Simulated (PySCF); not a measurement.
# C₄H₁₂OSi₂ (SMILES [SiH3]O[SiH2]CC1CC1): what the fields show

Input file:

```
{"job": {"kind": "uv", "xc": "CAM-B3LYP", "basis": "def2-SVPD", "nstates": 8, "ntriplets": 3}, "charge": 0, "multiplicity": 1}
Si     3.727236    -0.594334    -0.018437
O      2.450483     0.394541     0.063886
Si     0.973729     1.037004     0.253613
C     -0.292708    -0.357933     0.513389
C     -1.697365     0.161851     0.693243
C     -2.502573     0.554300    -0.506291
C     -2.874688    -0.668660     0.279350
H      4.054886    -1.001520     1.347358
H      4.786461     0.199697    -0.634263
H      3.353107    -1.746665    -0.838660
H      0.713414     1.783444    -0.977223
H      1.063854     1.905870     1.428290
H     -0.016435    -0.952962     1.388567
H     -0.272753    -1.039388    -0.340344
H     -1.821799     0.773127     1.579418
H     -3.143462     1.420592    -0.444841
H     -2.056175     0.414800    -1.479092
H     -3.770812    -0.640721     0.881230
H     -2.684205    -1.633794    -0.166327
```

Command:

```sh
OMP_NUM_THREADS=1 python probes_run.py task.json out
```

Geometry: GFN2-xTB.

The calculation used CAM-B3LYP/def2-SVPD, SCF density, gas phase in PySCF.

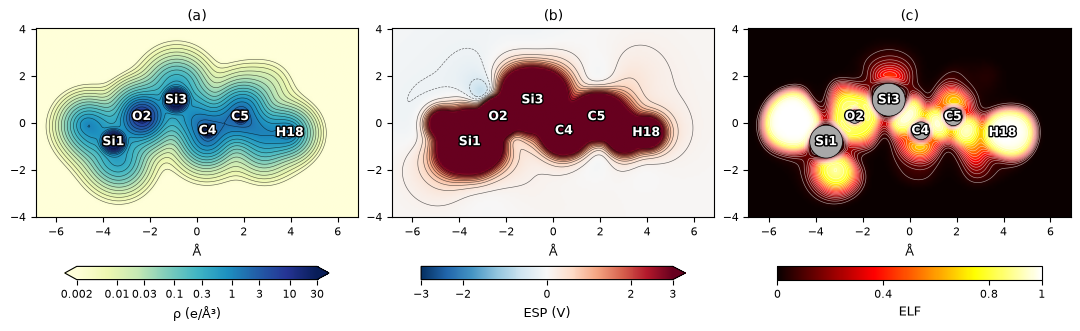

Figure 1. (a) electron density; (b) electrostatic potential; (c) ELF on the plane of atoms O2, Si3 and C4. Grey discs cover the atomic cores in the ELF map.

**What does the map show?**

The section cuts through Si, O, C and H sites.
C–C (1.51 Å): the density is about 1.7 e/Å³ at the midpoint; the ELF peaks at about 0.95 between the atoms, as expected for localised, covalent bonding.
Si–O (1.62 Å): ρ is about 1.1 e/Å³ halfway; the ELF peaks at about 0.85 between the atoms: a short, strongly polar bond.
C–Si (1.90 Å): the density is about 0.96 e/Å³ at the midpoint; the ELF peaks at about 1 between the atoms, as expected for a covalent bond.
The ELF also peaks beside O2, away from the bonds: lone-pair regions.
In this plane, outside the dense part of the molecule, the potential is most negative (−0.7 V) near O2.

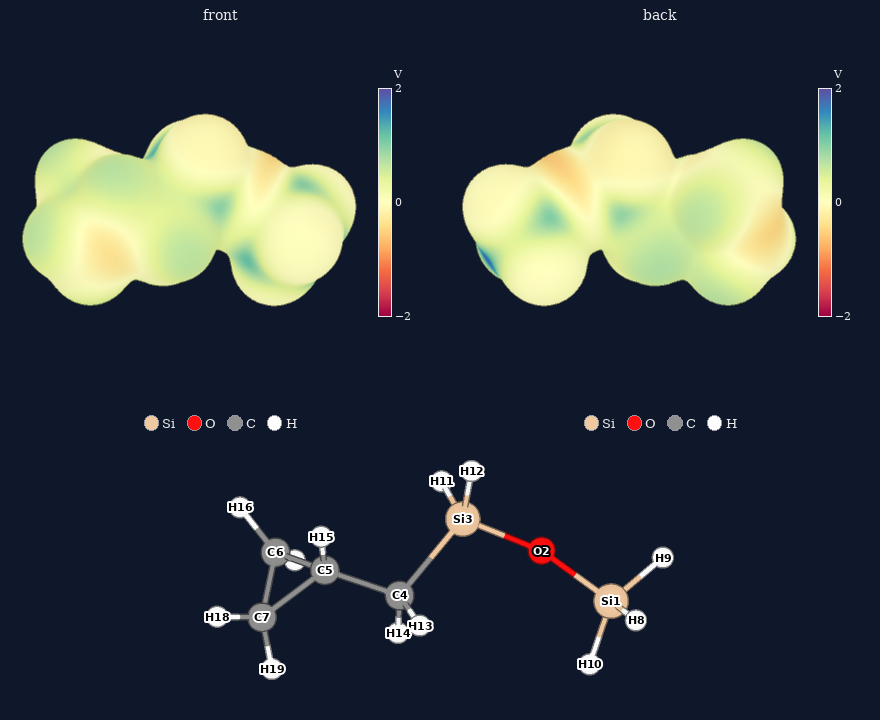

Figure 2. The electrostatic potential painted on the density surface at 0.002 e/bohr³, seen from the front and from behind; the colour scale runs from red (negative) to blue (positive). The bare structure is drawn below in the same view.

**Where is the surface potential most negative and most positive?**

The most negative region (about −0.5 V) lies over O2, the most positive (about +1.4 V) over Si1.

The TDDFT CAM-B3LYP/def2-SVPD run behind this (19 atoms in its input) needed 2.7 min of wall time on one thread of Intel Xeon at 2.5 GHz, with a peak memory of 1.1 GiB. The host was shared, so the time is rough.
